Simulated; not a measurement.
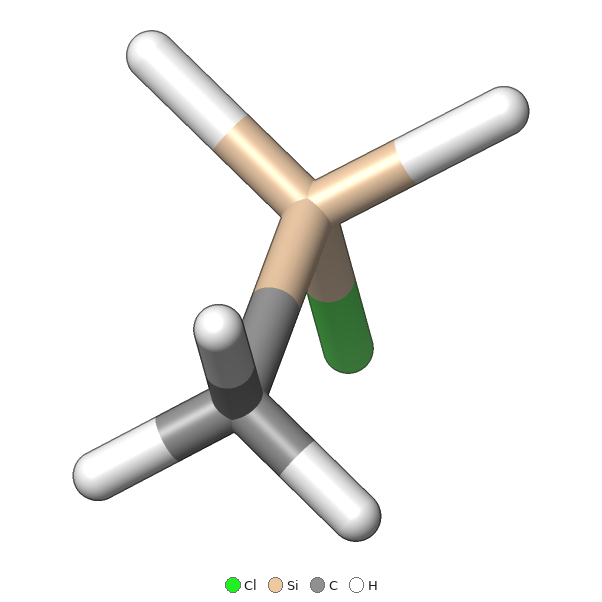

A stick model of a molecule.

Question: Which formula does it have?

Answer: CH₅ClSi, 8 atoms: 1 carbon, 5 hydrogen, 1 chlorine and 1 silicon.

Question: How many bonds of each kind are drawn?

Answer: 3 C–H, 2 Si–H, 1 Cl–Si, 1 C–Si. Sticks follow a distance rule.

Question: Which point group does it belong to?

Answer: Cs.

Question: How many sets of symmetry-equivalent atoms are there?

Answer: 6: 1 Cl, 1 Si, 1 C, 2 H, 2 H, 1 H.

More results for the same structure follow; atom numbers are the same in all pictures, views and colours differ. Computed geometry: PBE0-D4/def2-TZVP optimisation.

Geometry

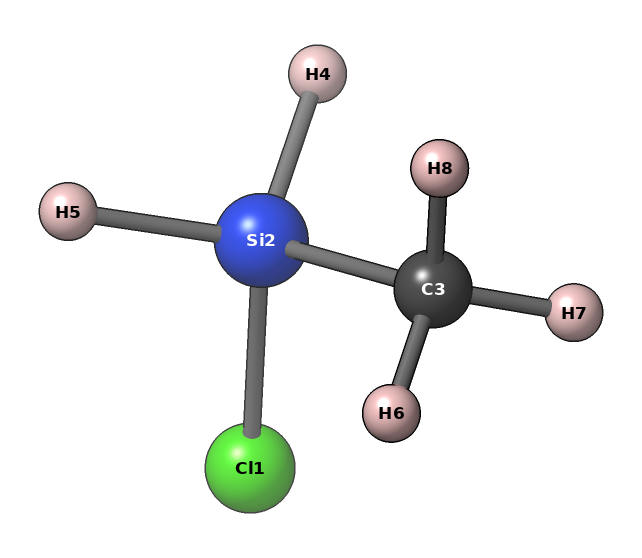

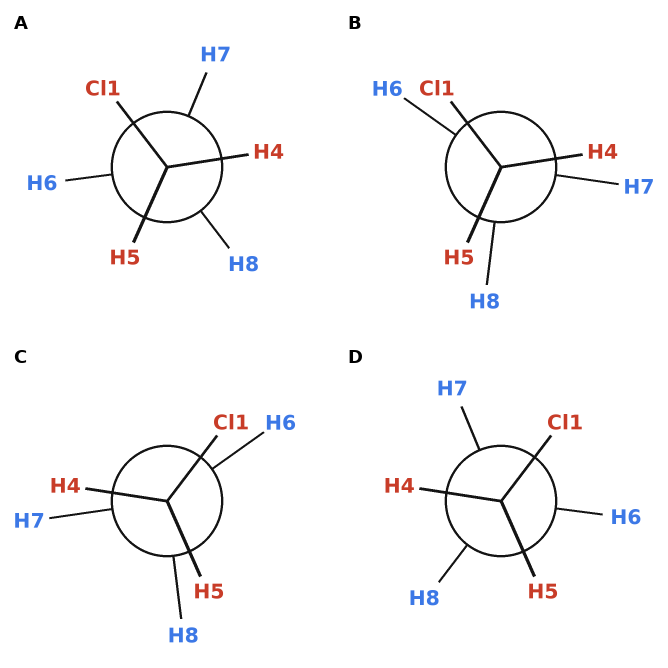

Atoms fade into the background with distance from the viewer. Bonds that would overlap in a projection are set slightly apart.

Question: Which Newman projection shows the view along Si2–C3, with Si2 in front?

Answer: A. The torsion angle Cl1–Si2–C3–H6 is −60°, synclinal (gauche).

Vibrations

Harmonic vibrations computed with RKS PBE0-D4/def2-TZVP at a stationary point of the same level.

Question: List the wavenumbers.

Answer: 18 modes: 165, 198, 492, 528, 679, 699, 755, 883, 910, 959, 1278, 1442, 1448, 2235, 2240, 3052, 3137, 3148 cm⁻¹.

Charges

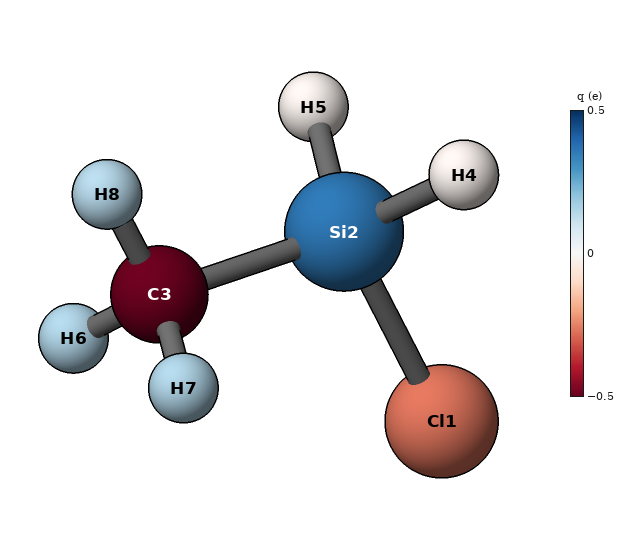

Atoms are coloured by their Mulliken charges. Level of theory: RKS PBE0-D4/def2-TZVP.

Give the Mulliken charges atom by atom.

```csv
atom,value (e)
Cl1,−0.27
Si2,0.36
C3,−0.49
H4,−0.02
H5,−0.02
H6,0.15
H7,0.15
H8,0.14
```

Electronic properties

Level of theory: RKS PBE0-D4/def2-TZVP.

Predict the main results.

- dipole moment: 1.87 D
- dispersion correction: −11.9 kJ/mol

Mulliken values depend strongly on the basis set and can even reverse the polarity of a bond.

Wall-clock times with 8 atoms in the input: PBE0-D4/def2-TZVP relaxation, 2.1 s; PBE0-D4/def2-TZVP vibrational analysis, 64 s. They ran on 4 threads of Arm Neoverse N1. Launch command: `dft run in.yaml --threads 4 --pin off --events-out ev --progress --plain --max-ram 9574MiB`. This isn't a like-for-like benchmark. The hosts were shared, so the times are rough. The program was a development build.
